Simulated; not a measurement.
# Li2Pd: from a guess to a relaxed structure, part 2 of 3

The task: take a trial cell of Li2Pd to zero force and stress.

DFT PBE, scalar-relativistic, plane waves, PAW. The steps go on from the part before.

## 3. A loose first relaxation

Contents of input.yaml:

```yaml
crystal:
  lattice:
    - [4.2267, 0.0, 0.0]
    - [-2.11335, 3.66043, 0.0]
    - [0.0, 0.0, 16.0]
  atoms:
    - { symbol: Li, position: [0.33333333, 0.66666667, 0.54268594] }
    - { symbol: Li, position: [0.66666667, 0.33333333, 0.54268594] }
    - { symbol: Pd, position: [0.0, 0.0, 0.45731406] }
  periodic: [true, true, false]
basis:
  ecutwfc: 420
kpoints:
  mp_grid: { grid: [6, 6, 1] }
hamiltonian:
  xc: pbe
scf:
  occupations: { method: gaussian, width: 0.1 }
  lower_state_search: "off"
output:
  forces: true
  stress: true
  eigenvalues: true
relax:
  adjacent_minimum: "off"
  f_tol: 0.04
  max_steps: 70
  cell: { stress_2d_tol: 0.16 }
```

Command:

```
dft run input.yaml --threads 1 --pin off --max-ram 2048MiB --backend cpu --events-out ev --progress --plain --runs-dir out
```

Output:

```text
Warning: crystal.periodic: the lattice vector that does not repeat stood 0.000° off the slab's normal, 16.000 Å along it as the deck builds it. The run solves the slab on a vector along the normal, 26.532 Å long, with every atom where it was (on the deck's vector they left 14.63 Å outside them, and the widest stretch free of ions among them is 1.37 Å). A fractional position that the run reports is one of the run's cell, which starts as this one, and not of the deck's: it goes into a deck with that cell's vectors. The slab on that cell runs as it stands in a deck that lists each atom with its symbol and moment, types crystal.periodic and leaves out crystal.checkpoint, crystal.saddle_side, crystal.structure_sha256, crystal.space_group, crystal.setting, crystal.reduce_to_primitive, crystal.supercell, crystal.defects and each atom's wyckoff. Where those keys changed the vectors of the plane, lay the indices of each lattice_plane and lattice_line anew on these rows. Along the normal they count this vector already. An outside_sphere can name other atoms there (type this run's as sites). In the order of the run's atom list the slab is: crystal.lattice: [[4.2267, 0.0, 0.0], [-2.11335, 3.66043, 0.0], [0.0, -0.0, 26.53190016]]; position: [0.33333333, 0.66666667, 0.3272654799557335]; position: [0.6666666700000001, 0.33333333000000004, 0.3272654799557335]; position: [0.0, 0.0, 0.2757821684792591];
Warning: RAYON_NUM_THREADS=1 ignored (pool sized by the plan → 1); use --threads N
crystal.periodic: the lattice vector that does not repeat stood 0.000° off the slab's normal, 16.000 Å along it as the deck builds it. The run solves the slab on a vector along the normal, 26.532 Å long, with every atom where it was (on the deck's vector they left 14.63 Å outside them, and the widest stretch free of ions among them is 1.37 Å). A fractional position that the run reports is one of the run's cell, which starts as this one, and not of the deck's: it goes into a deck with that cell's vectors. The slab on that cell runs as it stands in a deck that lists each atom with its symbol and moment, types crystal.periodic and leaves out crystal.checkpoint, crystal.saddle_side, crystal.structure_sha256, crystal.space_group, crystal.setting, crystal.reduce_to_primitive, crystal.supercell, crystal.defects and each atom's wyckoff. Where those keys changed the vectors of the plane, lay the indices of each lattice_plane and lattice_line anew on these rows. Along the normal they count this vector already. An outside_sphere can name other atoms there (type this run's as sites). In the order of the run's atom list the slab is: crystal.lattice: [[4.2267, 0.0, 0.0], [-2.11335, 3.66043, 0.0], [0.0, -0.0, 26.53190016]]; position: [0.33333333, 0.66666667, 0.3272654799557335]; position: [0.6666666700000001, 0.33333333000000004, 0.3272654799557335]; position: [0.0, 0.0, 0.2757821684792591];
Engine: dft, x86_64-unknown-linux-gnu
Pseudopotentials: kind: paw
Pseudopotential: Li, paw, valence charge 3, recommended cutoff 420 eV (normal), Li.paw
Pseudopotential: Pd, paw, valence charge 18, recommended cutoff 420 eV (normal), Pd.paw
Functional definition: PBE
  parameter kappa = 0.804
  parameter beta = 0.06672455060314922
  exchange = pbe_x(kappa = kappa, mu = beta*pi^2/3)
  correlation = pbe_c(beta = beta)
Crystal: 3 atoms, lattice volume = 410.489 Å³
Basis set: ecut = 420 eV, 7967 PW (Γ), exchange–correlation on 60×60×360 points (8 copies of the dense FFT grid, shifted against one another)
Bands: 16, of which v1, the nominal top of the filled ones, is band 12 counted from 1 (11 counted from 0)
Symmetry: 12 space group operations
Space group: P6mm (ITA 183), of the structure as read, at distance tolerance 7.4e-5 Å
k-points: 7 of 36
Non-local potential: Li, projectors of the file, l = 0: 3, l = 1: 2, l = 2: 1
Non-local potential: Pd, projectors of the file, l = 0: 2, l = 1: 2, l = 2: 2, l = 3: 1
PAW form: soft (Blöchl's): semilocal exchange-correlation on the pseudo side does not see the compensation charge
PAW one-centre angular grid: Li, 110 points (default); XC on 64 Gauss nodes
PAW one-centre angular grid: Pd, 590 points (default); XC on 64 Gauss nodes
Initial density: superposition of atomic densities (neutral atoms: chi_scale 0, normalization atom), corrected by the library's trained network
Initial wavefunctions: pseudopotential atomic-orbital guess
Functional: x = pbe(κ = 0.804, μ = 0.2195149727645171), c = pbe(β = 0.06672455060314922)
SCF iter   1: F=—  HF=-7380.990722 eV  |F-HF|=—  |Δ(HF+E_count)|=         —  Δρ=2.88e-3  dr2=7.93e-2  ethr=1.77e-3  ⟨swp⟩=9.3  Hψ=792  notcnv=0
preconditioner: auto → none  [insulator: Δε(μ)=0.621 eV  Ē_g=4.093 eV  σ=0.100 eV  W_gap=1.00  n_scr=14 (ndim 8)  ℏωp=6.3 eV  f_vac=0.784  D(μ)=0.00/eV (n_scr^D=0)  ε∞_Penn≈3.4]
SCF iter   2: F=—  HF=-7381.002591 eV  |F-HF|=—  |Δ(HF+E_count)|=   1.19e-2  Δρ=5.16e-3  dr2=3.25e-1  ethr=3.30e-4  ⟨swp⟩=2.1  Hψ=240  notcnv=0  recentre
SCF iter   3: F=—  HF=-7380.984484 eV  |F-HF|=—  |Δ(HF+E_count)|=   1.81e-2  Δρ=2.28e-3  dr2=9.25e-2  ethr=3.30e-4  ⟨swp⟩=2.3  Hψ=232  notcnv=0
SCF iter   4: F=—  HF=-7380.972828 eV  |F-HF|=—  |Δ(HF+E_count)|=   1.17e-2  Δρ=6.98e-4  dr2=2.48e-3  ethr=3.30e-4  ⟨swp⟩=2.3  Hψ=158  notcnv=0
SCF iter   5: F=—  HF=-7380.972551 eV  |F-HF|=—  |Δ(HF+E_count)|=   2.76e-4  Δρ=2.74e-4  dr2=4.40e-4  ethr=1.03e-5  ⟨swp⟩=2.6  Hψ=185  notcnv=0
SCF iter   6: F=—  HF=-7380.972645 eV  |F-HF|=—  |Δ(HF+E_count)|=   9.34e-5  Δρ=1.08e-4  dr2=5.24e-5  ethr=1.83e-6  ⟨swp⟩=2.3  Hψ=184  notcnv=0
SCF iter   7: F=—  HF=-7380.972589 eV  |F-HF|=—  |Δ(HF+E_count)|=   5.60e-5  Δρ=5.39e-5  dr2=2.58e-5  ethr=2.18e-7  ⟨swp⟩=3.6  Hψ=222  notcnv=0
SCF iter   8: F=—  HF=-7380.972583 eV  |F-HF|=—  |Δ(HF+E_count)|=   5.37e-6  Δρ=2.28e-5  dr2=2.40e-6  ethr=1.07e-7  ⟨swp⟩=1.6  Hψ=126  notcnv=0
SCF iter   9: F=—  HF=-7380.972583 eV  |F-HF|=—  |Δ(HF+E_count)|=   9.01e-8  Δρ=6.72e-6  dr2=1.62e-7  ethr=1.00e-8  ⟨swp⟩=2.4  Hψ=191  notcnv=0
iter 10 did not close the SCF: its close was put off until two iterations running show no level that it waits for move by more than its bar (scf_convergence_deferred on its scf_iter line)
SCF iter  10: F=-7380.972583 eV  HF=-7380.972583 eV  |F-HF|=4.19e-8  |Δ(HF+E_count)|=   2.85e-8  Δρ=3.41e-6  dr2=4.68e-8  ethr=4.17e-10  ⟨swp⟩=12.6  Hψ=602  notcnv=0
iter 11 did not close the SCF: its close was put off until two iterations running show no level that it waits for move by more than its bar (scf_convergence_deferred on its scf_iter line)
SCF iter  11: F=-7380.972583 eV  HF=-7380.972583 eV  |F-HF|=4.12e-9  |Δ(HF+E_count)|=   8.21e-9  Δρ=1.11e-6  dr2=4.62e-9  ethr=1.95e-10  ⟨swp⟩=2.4  Hψ=390  notcnv=0
SCF iter  12: F=-7380.972583 eV  HF=-7380.972583 eV  |F-HF|=2.18e-11  |Δ(HF+E_count)|=  9.16e-10  Δρ=8.81e-8  dr2=3.51e-11  ethr=1.92e-11  ⟨swp⟩=2.1  Hψ=355  notcnv=0
SCF 1 converged in 12 iterations: F = -7380.972583 eV  dr2 = 3.51e-11
relax step   1: F+E_penalty+E_count = -7380.97258302 eV  Δ(F+E_penalty+E_count) = +0.000e0 eV  max|allowed force component| = 1.536e0 eV/Å  Δτ_max = 0.0000 Å  P = -0.778 N/m  Ω = 410.489 Å³  fix = [c, alpha, beta]  reactions: c -0.000 N/m  (12 SCF iters, dr2 threshold 1.00e-7 eV, accepted)
Crystal: 3 atoms, lattice volume = 409.747 Å³
Initial density: handed on by an earlier stage of this run
Initial wavefunctions: those handed on with the density
iter 1 solved again at ethr=7.28e-4 eV; its pass at ethr=3.10e-3 eV (dr2=1.75e-1 eV) is discarded
SCF iter   1: F=—  HF=-7381.348608 eV  |F-HF|=—  |Δ(HF+E_count)|=         —  Δρ=5.89e-3  dr2=1.88e-1  ethr=7.28e-4  ⟨swp⟩=1.4  Hψ=764  notcnv=0
eigensolver tolerance schedule calibrated: the retry pair's looser diagonalisation under-reported the residual by θ = 0.07 (0.11/decade); ethr = c·dr2/N_el runs at the constant in force after the calibration composes with the one it found (an armed cap, an earlier calibration), c = 8.4e-2
preconditioner: auto → none  [insulator: Δε(μ)=0.731 eV  Ē_g=3.981 eV  σ=0.100 eV  W_gap=1.00  n_scr=14 (ndim 8)  ℏωp=6.4 eV  f_vac=0.799  D(μ)=0.00/eV (n_scr^D=0)  ε∞_Penn≈3.5]
SCF iter   2: F=—  HF=-7381.415048 eV  |F-HF|=—  |Δ(HF+E_count)|=   6.64e-2  Δρ=8.71e-3  dr2=8.10e-1  ethr=6.59e-4  ⟨swp⟩=3.3  Hψ=331  notcnv=0  recentre
SCF iter   3: F=—  HF=-7381.322718 eV  |F-HF|=—  |Δ(HF+E_count)|=   9.23e-2  Δρ=3.40e-3  dr2=7.23e-2  ethr=6.59e-4  ⟨swp⟩=3.4  Hψ=294  notcnv=0
SCF iter   4: F=—  HF=-7381.313321 eV  |F-HF|=—  |Δ(HF+E_count)|=   9.40e-3  Δρ=1.44e-3  dr2=4.52e-3  ethr=2.54e-4  ⟨swp⟩=1.9  Hψ=161  notcnv=0
SCF iter   5: F=—  HF=-7381.313150 eV  |F-HF|=—  |Δ(HF+E_count)|=   1.71e-4  Δρ=4.21e-4  dr2=5.10e-4  ethr=1.59e-5  ⟨swp⟩=2.0  Hψ=151  notcnv=0
SCF iter   6: F=—  HF=-7381.313189 eV  |F-HF|=—  |Δ(HF+E_count)|=   3.88e-5  Δρ=7.41e-5  dr2=4.32e-5  ethr=1.79e-6  ⟨swp⟩=2.3  Hψ=177  notcnv=0
SCF iter   7: F=—  HF=-7381.313120 eV  |F-HF|=—  |Δ(HF+E_count)|=   6.87e-5  Δρ=3.53e-5  dr2=1.13e-5  ethr=1.52e-7  ⟨swp⟩=2.9  Hψ=187  notcnv=0
SCF iter   8: F=—  HF=-7381.313119 eV  |F-HF|=—  |Δ(HF+E_count)|=   1.80e-6  Δρ=1.40e-5  dr2=1.79e-6  ethr=3.95e-8  ⟨swp⟩=2.1  Hψ=153  notcnv=0
SCF iter   9: F=-7381.313118 eV  HF=-7381.313118 eV  |F-HF|=2.54e-8  |Δ(HF+E_count)|=   2.38e-7  Δρ=1.08e-6  dr2=2.95e-8  ethr=1.05e-9  ⟨swp⟩=8.9  Hψ=682  notcnv=0
SCF 2 converged in 9 iterations: F = -7381.313118 eV  dr2 = 2.95e-8
relax step   2: F+E_penalty+E_count = -7381.31311841 eV  Δ(F+E_penalty+E_count) = -3.405e-1 eV  max|allowed force component| = 7.426e-1 eV/Å  Δτ_max = 0.1954 Å  P = -0.298 N/m  Ω = 409.747 Å³  energy of the carried Pulay correction = +9.979e-6 eV  fix = [c, alpha, beta]  reactions: c -0.000 N/m  (9 SCF iters, dr2 threshold 3.00e-7 eV, accepted)
Crystal: 3 atoms, lattice volume = 410.453 Å³
iter 1 solved again at ethr=5.77e-4 eV; its pass at ethr=3.10e-3 eV (dr2=1.39e-1 eV) is discarded
SCF iter   1: F=—  HF=-7381.452088 eV  |F-HF|=—  |Δ(HF+E_count)|=         —  Δρ=5.63e-3  dr2=1.42e-1  ethr=5.77e-4  ⟨swp⟩=1.7  Hψ=747  notcnv=0
preconditioner: auto → none  [insulator: Δε(μ)=1.011 eV  Ē_g=4.301 eV  σ=0.100 eV  W_gap=1.00  n_scr=14 (ndim 8)  ℏωp=6.3 eV  f_vac=0.808  D(μ)=0.00/eV (n_scr^D=0)  ε∞_Penn≈3.2]
SCF iter   2: F=—  HF=-7381.421311 eV  |F-HF|=—  |Δ(HF+E_count)|=   3.08e-2  Δρ=4.15e-3  dr2=6.76e-2  ethr=5.77e-4  ⟨swp⟩=2.9  Hψ=221  notcnv=0
SCF iter   3: F=—  HF=-7381.413127 eV  |F-HF|=—  |Δ(HF+E_count)|=   8.18e-3  Δρ=2.32e-3  dr2=3.34e-2  ethr=2.82e-4  ⟨swp⟩=2.1  Hψ=223  notcnv=0
SCF iter   4: F=—  HF=-7381.411647 eV  |F-HF|=—  |Δ(HF+E_count)|=   1.48e-3  Δρ=1.13e-3  dr2=2.21e-2  ethr=1.39e-4  ⟨swp⟩=2.1  Hψ=182  notcnv=0
SCF iter   5: F=—  HF=-7381.409131 eV  |F-HF|=—  |Δ(HF+E_count)|=   2.52e-3  Δρ=6.32e-4  dr2=3.24e-3  ethr=9.23e-5  ⟨swp⟩=1.6  Hψ=134  notcnv=0
SCF iter   6: F=—  HF=-7381.408731 eV  |F-HF|=—  |Δ(HF+E_count)|=   4.00e-4  Δρ=1.83e-4  dr2=2.89e-4  ethr=1.35e-5  ⟨swp⟩=2.0  Hψ=156  notcnv=0
SCF iter   7: F=—  HF=-7381.408642 eV  |F-HF|=—  |Δ(HF+E_count)|=   8.87e-5  Δρ=3.06e-5  dr2=3.62e-6  ethr=1.20e-6  ⟨swp⟩=2.3  Hψ=158  notcnv=0
SCF iter   8: F=—  HF=-7381.408644 eV  |F-HF|=—  |Δ(HF+E_count)|=   1.71e-6  Δρ=3.23e-5  dr2=1.18e-5  ethr=1.51e-8  ⟨swp⟩=3.1  Hψ=252  notcnv=0
SCF iter   9: F=—  HF=-7381.408642 eV  |F-HF|=—  |Δ(HF+E_count)|=   2.17e-6  Δρ=1.21e-5  dr2=1.58e-6  ethr=1.51e-8  ⟨swp⟩=2.0  Hψ=154  notcnv=0
SCF iter  10: F=-7381.408642 eV  HF=-7381.408642 eV  |F-HF|=2.92e-8  |Δ(HF+E_count)|=   3.75e-7  Δρ=1.84e-6  dr2=3.49e-8  ethr=1.25e-9  ⟨swp⟩=8.3  Hψ=697  notcnv=0
SCF 3 converged in 10 iterations: F = -7381.408642 eV  dr2 = 3.49e-8
relax step   3: F+E_penalty+E_count = -7381.40864150 eV  Δ(F+E_penalty+E_count) = -9.552e-2 eV  max|allowed force component| = 2.262e-2 eV/Å  Δτ_max = 0.1841 Å  P = +0.541 N/m  Ω = 410.453 Å³  energy of the carried Pulay correction = +4.821e-7 eV  fix = [c, alpha, beta]  reactions: c +0.000 N/m  (10 SCF iters, dr2 threshold 3.00e-7 eV, accepted)
[... 12 lines left out ...]
relax step   4: F+E_penalty+E_count = -7381.41354086 eV  Δ(F+E_penalty+E_count) = -4.899e-3 eV  max|allowed force component| = 5.588e-3 eV/Å  Δτ_max = 0.0034 Å  P = +0.364 N/m  Ω = 415.164 Å³  energy of the carried Pulay correction = -6.239e-5 eV  fix = [c, alpha, beta]  reactions: c +0.000 N/m  (7 SCF iters, dr2 threshold 3.00e-7 eV, accepted)
[... 16 lines left out ...]
relax step   5: F+E_penalty+E_count = -7381.41931108 eV  Δ(F+E_penalty+E_count) = -5.770e-3 eV  max|allowed force component| = 1.894e-2 eV/Å  Δτ_max = 0.0263 Å  P = +0.007 N/m  Ω = 427.881 Å³  energy of the carried Pulay correction = -2.286e-4 eV  fix = [c, alpha, beta]  reactions: c +0.000 N/m  (9 SCF iters, dr2 threshold 2.56e-7 eV, accepted)
Initial wavefunctions: pseudopotential atomic-orbital guess (no wavefunctions were taken with the density)
iter 1 solved again at ethr=1.59e-6 eV; its pass at ethr=3.10e-3 eV (dr2=3.82e-4 eV) is discarded
SCF iter   1: F=—  HF=-7381.417117 eV  |F-HF|=—  |Δ(HF+E_count)|=         —  Δρ=6.85e-5  dr2=7.70e-7  ethr=1.59e-6  ⟨swp⟩=4.0  Hψ=1161  notcnv=0
eigensolver tolerance schedule: the retry pair's looser diagonalisation over-reported the residual by 495.28 of it (diagonalisation noise at 0.34 of the residual, at the tolerance the schedule requests for it); recorded, not acted on — ethr = c·dr2/N_el stays at c = 1.0e-1
preconditioner: auto → Resta (q_TF=auto, 1.688 Å⁻¹)  ε∞=2.9  [insulator: Δε(μ)=1.015 eV  Ē_g=4.500 eV  σ=0.100 eV  W_gap=1.00  n_scr=20 (ndim 8)  ℏωp=6.2 eV  f_vac=0.807  D(μ)=0.00/eV (n_scr^D=0)  ε∞_Penn≈2.9  vacuum switching on, ρ_ref=1.5e-3 e/Å³]
SCF iter   2: F=—  HF=-7381.418661 eV  |F-HF|=—  |Δ(HF+E_count)|=   1.54e-3  Δρ=3.43e-5  dr2=2.33e-7  ethr=3.21e-9  ⟨swp⟩=4.0  Hψ=261  notcnv=0
SCF iter   3: F=—  HF=-7381.419341 eV  |F-HF|=—  |Δ(HF+E_count)|=   6.80e-4  Δρ=1.33e-5  dr2=2.79e-7  ethr=9.73e-10  ⟨swp⟩=3.1  Hψ=189  notcnv=0
SCF iter   4: F=—  HF=-7381.419456 eV  |F-HF|=—  |Δ(HF+E_count)|=   1.15e-4  Δρ=5.12e-6  dr2=2.72e-8  ethr=9.73e-10  ⟨swp⟩=2.0  Hψ=154  notcnv=0
SCF iter   5: F=—  HF=-7381.419490 eV  |F-HF|=—  |Δ(HF+E_count)|=   3.45e-5  Δρ=1.37e-6  dr2=4.14e-9  ethr=1.13e-10  ⟨swp⟩=3.6  Hψ=224  notcnv=0
SCF iter   6: F=—  HF=-7381.419495 eV  |F-HF|=—  |Δ(HF+E_count)|=   4.75e-6  Δρ=2.42e-7  dr2=4.76e-10  ethr=1.72e-11  ⟨swp⟩=2.7  Hψ=167  notcnv=0
SCF iter   7: F=-7381.419495 eV  HF=-7381.419495 eV  |F-HF|=3.70e-10  |Δ(HF+E_count)|=   6.89e-8  Δρ=5.92e-8  dr2=2.06e-11  ethr=1.00e-12  ⟨swp⟩=12.7  Hψ=680  notcnv=0
SCF 6 converged in 7 iterations: F = -7381.419495 eV  dr2 = 2.06e-11
relax step   6: F+E_penalty+E_count = -7381.41949518 eV  Δ(F+E_penalty+E_count) = -1.841e-4 eV  max|allowed force component| = 1.899e-2 eV/Å  Δτ_max = 0.0000 Å  P = +0.005 N/m  Ω = 427.881 Å³  fix = [c, alpha, beta]  reactions: c +0.000 N/m  stress off target by 5.10e-3 N/m on what of the cell is left free  SCF on the basis re-selected at this cell (its energy is not comparable with the rows above)  (7 SCF iters)
basis re-selected at this cell: Δ(F+E_penalty+E_count) = -1.841e-4 eV, ΔP = -0.002 N/m vs the last step (what re-selecting the basis moved, of the pressure what is left beyond the Pulay correction that the steps carried, after the strain that the cell walked since its last selection, with what the two solves' SCF thresholds leave and, on support functions, any second-order correction that the steps lacked; it is no measure of the basis error at this ecutwfc). This SCF's stress stands 5.10e-3 N/m from its target on what of the cell is left free (relax.cell.stress_2d_tol is 1.60e-1 N/m) and its largest allowed force component is 1.90e-2 eV/Å (relax.f_tol is 4.00e-2 eV/Å): within both
SCF converged after 7 iterations
Free energy (F): -7381.419495 eV
Harris-Foulkes:  -7381.419495 eV  (|F-HF|=3.70e-10)
Internal energy: -7381.419495 eV  (E = F + TS)
E sigma→0 (E₀):  -7381.419495 eV
Fermi energy:    -4.055578 eV
--- Per-component energies (eV) ---
  E_band       = -757.517283
  E_kinetic    = 562.636287
  E_local      = -22528.690252  (includes V_loc(G=0)·N_el)
  E_nonlocal   = 151.519433
  E_hartree    = 10826.680014
  E_xc         = -189.001147
  E_vxc        = -237.443085  (∫ρ·V_xc dr)
  E_paw        = -3794.404593  (= ΣΔE_a)
  E_vpaw       = -358.899632  (= ΣTr[D̂ρ^β])
  E_aug_tail   = 0.000222  (compensation charges beyond the density's cutoff)
  E_ewald      = 7589.840541
  E_smearing   = -0.000000  (= −TS)
  E_closure    = 0.000000  (closes the sum)
  Σ components = -7381.419495   (vs F -7381.419495, Δ=0.00e0)
--- Forces (eV/Å), atoms counted from 1 ---
  atom   1  Li     0.00000000    -0.00000000    -0.00949518
  atom   2  Li     0.00000000     0.00000000    -0.00949518
  atom   3  Pd     0.00000000    -0.00000000     0.01899136
  max |Σ_I F_I| component: 9.99e-7 eV/Å
--- 2D stress c σ (N/m, compression-positive) ---
        0.005095      -0.000000       0.000000
        0.000000       0.005095       0.000000
        0.000000       0.000000       0.000000
  P = ½ c Tr σ = 0.0051 N/m
--- Band table (eV; the first three rows and the last of 7) ---
  k-point 0: bands = ["-86.9739", "-52.7989", "-52.7989", "-52.6387", "-50.2083", "-50.1323", "-6.8567", "-5.9755", "-5.9755", "-5.3056", "-5.2705", "-5.2705", "-3.2998", "-0.6624 (-0.6739°)", "0.0563", "0.5078"]
  k-point 1: bands = ["-86.9739", "-52.7996", "-52.7989", "-52.6386", "-50.2033", "-50.1368", "-6.6295", "-5.9499", "-5.8603", "-5.3949", "-5.2923", "-5.1891", "-2.9920", "-0.4283 (-0.4349°)", "0.0677", "0.3707"]
  k-point 2: bands = ["-86.9738", "-52.8010", "-52.7991", "-52.6384", "-50.1907", "-50.1483", "-6.2562", "-5.6468", "-5.5931", "-5.4801", "-5.3386", "-5.0301", "-2.3705", "-1.8781", "-0.6767", "0.4791"]
  k-point 6: bands = ["-86.9738", "-52.8006", "-52.8006", "-52.6382", "-50.1691", "-50.1691", "-5.6642", "-5.6642", "-5.5122", "-5.5122", "-5.3144", "-4.6038", "-2.6914", "-2.6914", "0.1223", "0.3493"]
  ° read free of the cell's end (the report's vacuum.weakly_bound_levels)
--- Relaxed structure (5 steps of the walk, 5 accepted, 1 SCFs on fresh bases) ---
  F+E_penalty+E_count = -7381.41949518 eV   max|allowed force component| = 1.899e-2 eV/Å   (the final SCF, on the basis selected at the relaxed cell)
  cell:  # Å, volume = 427.8806 Å³
    - [4.315308055815457, 0.0, 0.0]
    - [-2.1576540279077285, 3.7371664014918218, 0.0]
    - [0.0, 0.0, 26.53190016]
  atoms:
    - { symbol: Li, position: [0.33333333333333337, 0.6666666666666667, 0.3195533148805821] }
    - { symbol: Li, position: [0.6666666666666667, 0.3333333333333333, 0.3195533148805821] }
    - { symbol: Pd, position: [-2.135772784685531e-34, 9.93836211683123e-35, 0.2912064986295622] }
```

Run time: 20 s. Hardware: 1 thread of Intel Xeon 6975P-C (Granite Rapids), shared host; peak memory 0.51 GiB.

Relaxation path:

| step | energy from step 1 (eV/cell) | largest force component (eV/Å) | area (Å²) |
| --- | --- | --- | --- |
| 1 | 0.0000 | 1.5358 | 15.472 |
| 2 | -0.3405 | 0.7426 | 15.444 |
| 3 | -0.4361 | 0.0226 | 15.470 |
| 4 | -0.4410 | 0.0056 | 15.648 |
| 5 | -0.4467 | 0.0189 | 16.127 |
| 6 | -0.4469 | 0.0190 | 16.127 |

Step 1 is the start. The plane-wave basis is chosen anew at step 6, where the geometry repeats and the energy can jump. The program itself set the box along c to 26.5 Å, to cut off the images.

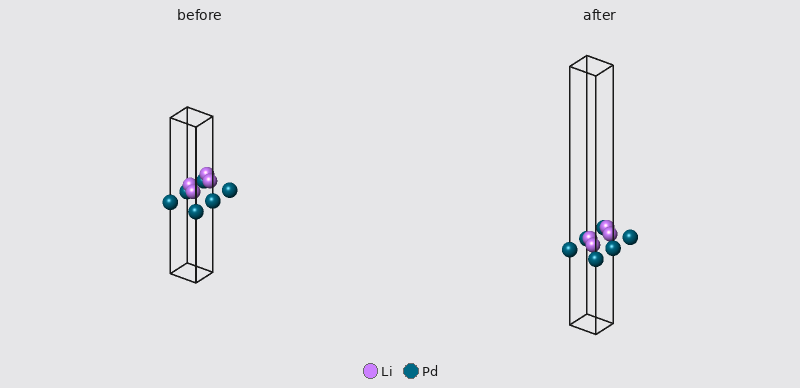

The sheet before (left) and after (right) the relaxation, at one scale.

|  | before | after |
| --- | --- | --- |
| a (Å) | 4.227 | 4.315 |
| b (Å) | 4.227 | 4.315 |
| γ (°) | 120.0 | 120.0 |
| area (Å²/atom) | 5.16 | 5.38 |
| thickness between outermost nuclei (Å) | 1.37 | 0.75 |
| shortest distance (Å) | 2.440 | 2.491 |
| layer group | p6mm (No. 77) | p6mm (No. 77) |

[end of part 2 of 3]
